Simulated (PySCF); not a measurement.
## Si$_{33}$H$_{48}$: NMR shielding calculation

The run: NMR shielding calculation of Si$_{33}$H$_{48}$. Method and program: GIAO KT3/pcSseg-1 NMR shielding, non-relativistic, gas phase (PySCF 2.14.0).

The geometry comes from this level: GFN2-xTB. Figures and captions count atoms from 1; the log counts them from 0 in places.

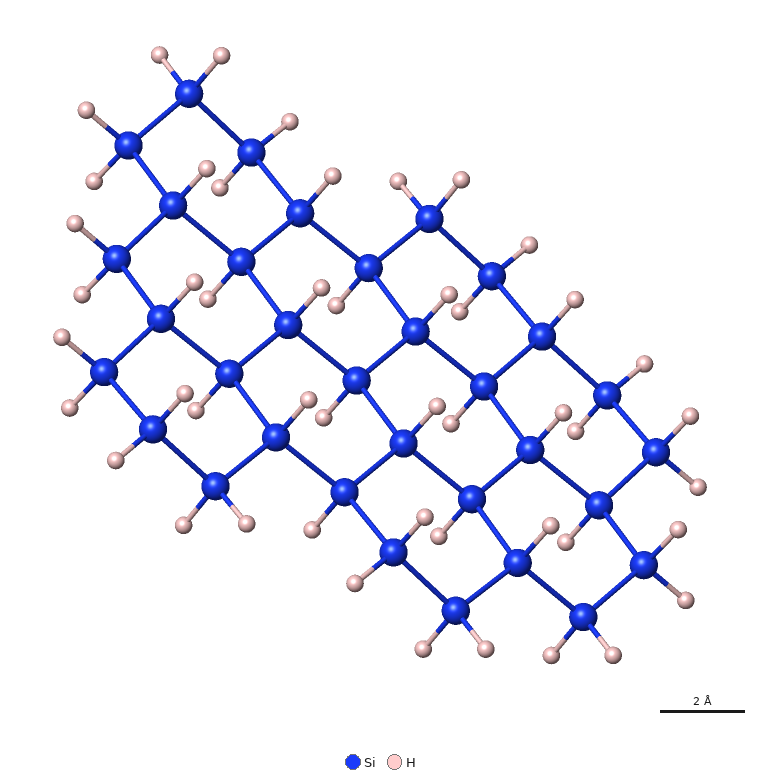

**Figure 1.** The structure as given in the input (ball-and-stick view, seen at a tilt). Bond lengths as drawn: H–Si 1.47 to 1.49 Å and Si–Si 2.32 to 2.36 Å.

**Input file**
```
{"job": {"kind": "nmr", "xc": "KT3", "basis": "pcSseg-1", "pop": false}, "charge": 0, "multiplicity": 1}
Si     0.000729    -0.109807    -0.253045
Si    -1.976466     1.038574     0.303940
Si    -3.957275    -0.115879    -0.244342
Si    -3.957286    -2.398498     0.292353
Si    -1.976453    -3.552419    -0.247234
Si     0.000218    -2.401045     0.302788
Si     5.905510     3.255746    -0.325378
Si     3.996578     4.452977     0.296453
Si     1.990779     3.326997    -0.246843
Si     1.976290     1.038993     0.304061
Si     3.957088    -0.116036    -0.244020
Si     5.887566     1.043011     0.382040
Si    -5.891590    -3.561955    -0.318367
Si    -5.924121    -5.775766     0.388434
Si    -4.001784    -6.885785    -0.310731
Si    -2.001262    -5.843274     0.314377
Si     1.977336    -3.552218    -0.245722
Si     3.957457    -2.398429     0.293568
Si     3.914056     6.701358    -0.329925
Si     1.992401     7.805073     0.375343
Si     0.000265     6.759378    -0.250976
Si    -0.000047     4.463815     0.295303
Si     5.891847    -3.561301    -0.316402
Si     2.001424    -5.843542     0.316290
Si     4.001834    -6.885585    -0.309477
Si     5.925070    -5.775616     0.388197
Si    -1.990187     3.326962    -0.248005
Si    -1.991382     7.803977     0.377402
Si    -3.912676     6.701454    -0.330189
Si    -3.995738     4.452654     0.296180
Si     0.000068    -6.873962    -0.306222
Si    -5.905399     3.255929    -0.324281
Si    -5.887415     1.042646     0.381964
H      0.000388    -0.103160    -1.745540
H     -1.973153     1.047165     1.795718
H     -3.961870    -0.090509    -1.734595
H     -3.953370    -2.414317     1.782624
H     -1.967432    -3.556848    -1.738528
H     -0.000936    -2.400524     1.794997
H      5.956344     3.269899    -1.798278
H      7.134851     3.974005     0.053193
H      3.994471     4.449226     1.784619
H      1.989886     3.331017    -1.738742
H      1.972965     1.047329     1.795696
H      3.961855    -0.091428    -1.734492
H      5.957917     1.010920     1.853613
H      7.100368     0.311428    -0.022150
H     -5.958931    -3.530083    -1.790616
H     -7.102160    -2.826169     0.081481
H     -5.965264    -5.792148     1.861360
H     -7.158460    -6.489941     0.021908
H     -4.001804    -6.928403    -1.784566
H     -4.009837    -8.311471     0.055957
H     -2.006068    -5.828118     1.801581
H      1.968531    -3.556649    -1.737103
H      3.953632    -2.413964     1.783710
H      3.958300     6.731178    -1.802595
H      5.145970     7.413464     0.051073
H      2.001684     7.850657     1.848254
H      1.997446     9.229747     0.002235
H     -0.000052     6.758044    -1.738210
H      0.000524     4.462793     1.787016
H      5.958918    -3.529067    -1.788494
H      7.102457    -2.825972     0.083713
H      2.006085    -5.828694     1.803635
H      4.001997    -6.928183    -1.783305
H      4.010245    -8.311321     0.056991
H      5.967763    -5.793755     1.861045
H      7.158731    -6.489813     0.019188
H     -1.989136     3.331296    -1.740040
H     -2.000925     7.848329     1.850229
H     -1.997234     9.228798     0.006022
H     -3.957208     6.730734    -1.802876
H     -5.145289     7.412777     0.050036
H     -3.993080     4.448882     1.784380
H      0.000702    -6.924406    -1.780042
H      0.000198    -8.297035     0.076162
H     -5.955570     3.269868    -1.797274
H     -7.134480     3.974456     0.055111
H     -5.956496     1.010581     1.853642
H     -7.100207     0.311234    -0.022599
```

The first line tells a small driver script what to run in PySCF; the rest is the geometry in Å.

Launched with:
```bash
OMP_NUM_THREADS=4 python <driver script> task.json out
```

**The program's output**
```
start: PBE on a coarse grid of 79039 points
cycle   1  E = -9576.9355004045  dE =  1.208e+00  |g| = 4.928e-01  |ddm| = 9.006e+00
cycle   2  E = -9576.9811359111  dE = -4.564e-02  |g| = 2.943e-01  |ddm| = 1.016e+00
cycle   3  E = -9576.9996812121  dE = -1.855e-02  |g| = 1.237e-01  |ddm| = 6.483e-01
cycle   4  E = -9577.0061353343  dE = -6.454e-03  |g| = 2.745e-02  |ddm| = 3.432e-01
cycle   5  E = -9577.0063758765  dE = -2.405e-04  |g| = 1.476e-02  |ddm| = 8.862e-02
cycle   6  E = -9577.0064563022  dE = -8.043e-05  |g| = 4.673e-03  |ddm| = 3.720e-02
final grid: 589982 points
cycle   7  E = -9658.7971269121  dE = -1.786e-01  |g| = 6.898e-01  |ddm| = 1.758e+00
cycle   8  E = -9658.8154090196  dE = -1.828e-02  |g| = 3.249e-01  |ddm| = 8.080e-01
cycle   9  E = -9658.8221410219  dE = -6.732e-03  |g| = 4.396e-02  |ddm| = 3.495e-01
cycle  10  E = -9658.8229058976  dE = -7.649e-04  |g| = 1.204e-02  |ddm| = 1.119e-01
cycle  11  E = -9658.8229708616  dE = -6.496e-05  |g| = 2.961e-03  |ddm| = 3.283e-02
cycle  12  E = -9658.8229691808  dE =  1.681e-06  |g| = 1.205e-03  |ddm| = 9.580e-03
cycle  13  E = -9658.8229675577  dE =  1.623e-06  |g| = 4.073e-04  |ddm| = 3.632e-03
cycle  14  E = -9658.8229750363  dE = -7.479e-06  |g| = 1.094e-04  |ddm| = 1.052e-03
cycle  15  E = -9658.8229828712  dE = -7.835e-06  |g| = 3.964e-05  |ddm| = 3.166e-04
converged SCF energy = -9658.8229828712

GIAO shielding tensors (ppm)
atom      isotropic    diamagn.    paramagn.     s11        s22        s33       span
  0 Si     454.703     890.222    -435.519    407.529    477.888    478.691     71.161
  1 Si     457.031     889.979    -432.948    409.505    479.221    482.367     72.862
  2 Si     464.669     889.148    -424.480    424.316    481.590    488.100     63.784
  3 Si     465.375     888.573    -423.198    424.431    482.361    489.332     64.902
  4 Si     461.574     889.352    -427.778    417.221    482.744    484.758     67.538
  5 Si     455.749     889.692    -433.943    408.607    478.917    479.723     71.116
  6 Si     466.522     884.552    -418.029    442.591    466.109    490.867     48.276
  7 Si     469.681     887.530    -417.849    434.152    485.025    489.867     55.715
  8 Si     457.913     889.400    -431.487    408.643    478.763    486.334     77.691
  9 Si     457.159     889.980    -432.821    409.541    479.486    482.451     72.910
 10 Si     464.607     889.136    -424.529    424.310    481.533    487.978     63.668
 11 Si     469.178     886.420    -417.242    452.988    464.228    490.318     37.330
 12 Si     470.497     885.682    -415.184    452.565    467.126    491.801     39.236
 13 Si     471.717     883.151    -411.434    448.626    475.364    491.163     42.537
 14 Si     468.543     882.883    -414.340    443.906    469.443    492.280     48.374
 15 Si     468.462     887.679    -419.217    433.379    482.564    489.443     56.064
 16 Si     461.642     889.345    -427.703    417.285    482.905    484.737     67.452
 17 Si     465.496     888.572    -423.076    424.544    482.392    489.553     65.008
 18 Si     467.511     883.128    -415.618    445.283    466.482    490.766     45.483
 19 Si     467.846     882.591    -414.745    445.420    467.472    490.646     45.225
 20 Si     470.433     886.859    -416.425    436.577    483.975    490.747     54.170
 21 Si     458.309     888.788    -430.479    409.292    482.288    483.348     74.056
 22 Si     470.577     885.680    -415.103    452.558    467.339    491.834     39.276
 23 Si     468.334     887.669    -419.335    433.331    482.366    489.305     55.974
 24 Si     468.545     882.878    -414.333    443.903    469.417    492.314     48.411
 25 Si     471.710     883.147    -411.437    448.662    475.352    491.116     42.453
 26 Si     457.755     889.397    -431.642    408.516    478.539    486.210     77.694
 27 Si     467.867     882.584    -414.718    445.501    467.374    490.724     45.223
 28 Si     467.462     883.134    -415.672    445.247    466.339    490.799     45.552
 29 Si     469.651     887.531    -417.881    434.083    484.938    489.930     55.847
 30 Si     463.583     883.579    -419.996    432.044    470.020    488.686     56.643
 31 Si     466.525     884.564    -418.040    442.573    466.297    490.705     48.132
 32 Si     469.189     886.430    -417.242    452.996    464.400    490.171     37.175
 33 H       27.542      39.182     -11.640     26.809     27.421     28.396      1.588
 34 H       27.683      38.755     -11.072     26.731     27.449     28.869      2.138
 35 H       27.913      37.198      -9.284     25.844     27.741     30.155      4.311
 36 H       27.956      36.602      -8.647     25.930     27.612     30.325      4.396
 37 H       27.810      37.831     -10.021     26.843     27.189     29.399      2.557
 38 H       27.609      38.618     -11.009     26.950     27.196     28.682      1.732
 39 H       28.169      32.318      -4.149     25.485     26.554     32.469      6.984
 40 H       28.065      29.847      -1.782     22.782     26.174     35.238     12.455
 41 H       28.051      34.441      -6.389     25.877     27.053     31.225      5.348
 42 H       27.777      38.017     -10.239     26.814     27.235     29.283      2.470
 43 H       27.685      38.755     -11.070     26.730     27.452     28.873      2.143
 44 H       27.910      37.188      -9.277     25.842     27.739     30.150      4.308
 45 H       28.231      33.403      -5.173     25.317     27.007     32.367      7.050
 46 H       28.061      32.385      -4.323     22.106     27.640     34.438     12.332
 47 H       28.275      32.355      -4.080     25.157     27.123     32.546      7.389
 48 H       28.089      31.403      -3.314     22.132     27.944     34.192     12.060
 49 H       28.196      30.549      -2.353     25.328     26.299     32.960      7.632
 50 H       28.012      27.353       0.659     23.310     25.083     35.644     12.333
 51 H       28.213      30.264      -2.051     25.335     26.604     32.699      7.364
 52 H       28.109      27.952       0.157     22.886     26.263     35.177     12.291
 53 H       28.037      34.545      -6.508     25.782     27.151     31.179      5.397
 54 H       27.809      37.825     -10.016     26.847     27.189     29.392      2.545
 55 H       27.957      36.602      -8.644     25.931     27.611     30.330      4.399
 56 H       28.161      30.577      -2.415     25.475     26.455     32.554      7.079
 57 H       28.082      28.271      -0.189     22.907     26.117     35.224     12.317
 58 H       28.169      30.267      -2.098     25.610     26.313     32.583      6.973
 59 H       28.085      27.729       0.356     22.895     26.038     35.322     12.427
 60 H       28.061      33.605      -5.545     26.042     26.849     31.291      5.249
 61 H       27.768      37.406      -9.638     26.833     27.146     29.326      2.493
 62 H       28.277      32.357      -4.080     25.156     27.130     32.545      7.389
 63 H       28.091      31.401      -3.310     22.132     27.946     34.196     12.064
 64 H       28.034      34.535      -6.502     25.778     27.145     31.178      5.401
 65 H       28.212      30.265      -2.053     25.334     26.608     32.696      7.362
 66 H       28.109      27.949       0.159     22.886     26.263     35.177     12.291
 67 H       28.196      30.540      -2.344     25.329     26.292     32.966      7.636
 68 H       28.012      27.351       0.662     23.312     25.084     35.641     12.330
 69 H       27.774      38.011     -10.237     26.810     27.230     29.283      2.473
 70 H       28.171      30.264      -2.093     25.615     26.310     32.587      6.971
 71 H       28.088      27.726       0.362     22.896     26.041     35.328     12.432
 72 H       28.162      30.580      -2.418     25.477     26.453     32.554      7.077
 73 H       28.082      28.280      -0.197     22.907     26.117     35.222     12.315
 74 H       28.051      34.445      -6.394     25.879     27.055     31.220      5.342
 75 H       28.109      31.909      -3.800     24.898     27.457     31.971      7.072
 76 H       28.099      29.959      -1.860     22.259     27.149     34.889     12.630
 77 H       28.168      32.326      -4.158     25.485     26.555     32.465      6.980
 78 H       28.063      29.858      -1.795     22.780     26.173     35.236     12.456
 79 H       28.229      33.409      -5.179     25.317     27.007     32.363      7.046
 80 H       28.061      32.391      -4.330     22.104     27.640     34.438     12.334
```

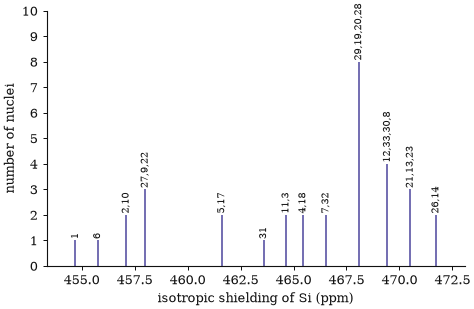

**Figure 2.** Isotropic shieldings of the silicon nuclei in this fixed geometry, labelled by atom number; shielding grows to the right, so chemical shift grows to the left. The least shielded is Si1 (454.7 ppm), the most shielded Si14 (471.7 ppm).

**Results in brief**

| quantity | value |
| --- | --- |
| outcome | converged |
| total energy | −9658.822983 hartree |
| HOMO | −6.26 eV |
| LUMO | −2.60 eV |
| dipole moment | 0.27 D |
| isotropic shielding, Si | 454.7 to 471.7 ppm |
| isotropic shielding, H | 27.5 to 28.3 ppm |
| hardware | 4 CPU threads, shared host |
| wall time | 83 s (CPU time 4.5 min) |
| peak memory | 2.7 GiB |

Hardware used: 4 threads of Intel Xeon Platinum 8488C. The machine was shared with other jobs.
